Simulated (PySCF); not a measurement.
# r2SCAN/cc-pVTZ run of GaGeH5 (SMILES [GaH2][GeH3])

Aim: the vertical ionisation energy of GaGeH5 at r2SCAN/cc-pVTZ, from 2 runs. 

The calculation is run with PySCF 2.14.0.

## Step 1: The structure to begin with

The species is GaGeH5 (7 atoms), meant as a singlet with charge 0. SMILES: `[GaH2][GeH3]`. The coordinates come from a PBE0-D4/def2-TZVP relaxation.

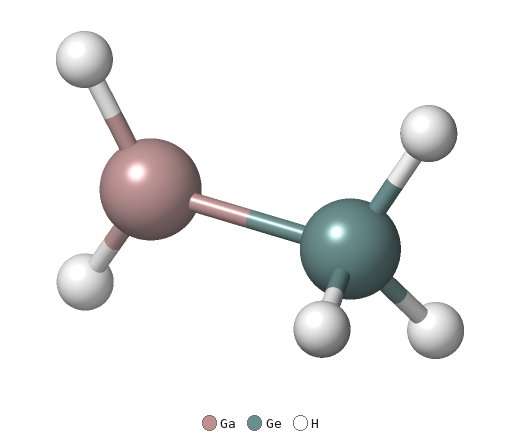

Viewed from a chosen angle; gallium pink, germanium teal, hydrogen white.

## Step 2: A single-point energy at r2SCAN/cc-pVTZ

Input file job.py:

```python
from pyscf import gto, dft

system = gto.M(
    atom='''
Ga  -0.366500  -1.359600   0.111400
Ge   0.277800   0.987900  -0.107400
H    0.529900  -2.354300   0.935000
H   -1.693000  -1.891700  -0.542800
H   -0.307500   1.657300  -1.364600
H   -0.246100   1.779800   1.109100
H    1.805500   1.180600  -0.140600
''',
    verbose=3,
    max_memory=1860,
    basis='cc-pvtz',
    spin=0,
)

calc0 = dft.RKS(system)
calc0.xc = 'r2scan'
calc0.grids.level = 1
calc0.conv_tol = 1e-10
calc0.kernel()
if not calc0.converged:
    calc0 = calc0.newton().run(calc0.mo_coeff, calc0.mo_occ)

energy = calc0.e_tot
print('E(%s) = %.9f' % ('R2SCAN', energy))
```

Run with:

```sh
OMP_NUM_THREADS=1 python job.py
```

The program printed:

```text
converged SCF energy = -4004.88957569362
E(R2SCAN) = -4004.889575694
```

Wall time 18 s (1 thread of Arm Neoverse V1, shared host); peak memory 0.88 GiB.

## Step 3: The doublet cation at the same level

Input file run.py:

```python
from pyscf import gto, dft

molecule = gto.M(
    atom=[
    ('Ga', (-0.366500, -1.359600, 0.111400)),
    ('Ge', (0.277800, 0.987900, -0.107400)),
    ('H', (0.529900, -2.354300, 0.935000)),
    ('H', (-1.693000, -1.891700, -0.542800)),
    ('H', (-0.307500, 1.657300, -1.364600)),
    ('H', (-0.246100, 1.779800, 1.109100)),
    ('H', (1.805500, 1.180600, -0.140600)),
],
    charge=1,
    max_memory=1860,
    verbose=4,
    basis='cc-pvtz',
    spin=1,
)

mf = dft.UKS(molecule, xc='r2scan')
mf.conv_tol = 1e-10
mf.grids.level = 1
mf.kernel()
if not mf.converged:
    mf = mf.newton().run(mf.mo_coeff, mf.mo_occ)

energy = mf.e_tot
print('Final energy', energy)
```

Run with:

```sh
OMP_NUM_THREADS=1 python run.py
```

The program printed:

```text
PySCF version 2.14.0

[INPUT] num. atoms = 7
[INPUT] num. electrons = 67
[INPUT] charge = 1
[INPUT] spin (= nelec alpha-beta = 2S) = 1
[INPUT] symmetry False subgroup None
[INPUT] Mole.unit = angstrom
[INPUT] Symbol           X                Y                Z      unit          X                Y                Z       unit  Magmom
[INPUT]  1 Ga    -0.366500000000  -1.359600000000   0.111400000000 AA   -0.692584624653  -2.569271638959   0.210515490277 Bohr   0.0
[INPUT]  2 Ge     0.277800000000   0.987900000000  -0.107400000000 AA    0.524965917404   1.866860438458  -0.202956585778 Bohr   0.0
[INPUT]  3 H      0.529900000000  -2.354300000000   0.935000000000 AA    1.001365873407  -4.448982215064   1.766893926468 Bohr   0.0
[INPUT]  4 H     -1.693000000000  -1.891700000000  -0.542800000000 AA   -3.199306328889  -3.574794909840  -1.025743340414 Bohr   0.0
[INPUT]  5 H     -0.307500000000   1.657300000000  -1.364600000000 AA   -0.581090783304   3.131843106242  -2.578720269581 Bohr   0.0
[INPUT]  6 H     -0.246100000000   1.779800000000   1.109100000000 AA   -0.465061599255   3.363334556501   2.095895244755 Bohr   0.0
[INPUT]  7 H      1.805500000000   1.180600000000  -0.140600000000 AA    3.411900517902   2.231010662662  -0.265695493114 Bohr   0.0

[... 44 lines left out ...]
WARN: HOMO -0.274600486438726 >= LUMO -0.274600486438729
[... 54 lines left out ...]
converged SCF energy = -4004.53675352894  <S^2> = 0.75502057  2S+1 = 2.0050143
Final energy -4004.536753528935
```

Wall time 33 s (1 thread of Arm Neoverse V1, shared host); peak memory 0.89 GiB.

## Step 4: What came out

At r2SCAN/cc-pVTZ:

| quantity | value |
| --- | --- |
| singlet GaGeH5: total energy | -4004.88958 Eh |
| singlet GaGeH5: dipole moment | 0.28 D |
| singlet GaGeH5: HOMO energy | -6.81 eV |
| singlet GaGeH5: LUMO energy | -2.66 eV |
| singlet GaGeH5: HOMO–LUMO gap | 4.15 eV |
| doublet cation: total energy | -4004.53675 Eh |
| doublet cation: HOMO energy (highest over α and β) | -13.33 eV |
| doublet cation: LUMO energy (lowest over α and β) | -12.33 eV |
| doublet cation: ⟨S²⟩ | 0.755 |
| vertical ionisation energy (to the doublet cation) | 9.601 eV |

**Reading.** Removing an electron at fixed nuclei costs 9.60 eV (926 kJ/mol). The negative HOMO energy of the first species, 6.81 eV, lies 2.79 eV below that difference. Mulliken charges (singlet GaGeH5) run from -0.07 on H6 to +0.17 on Ge2.
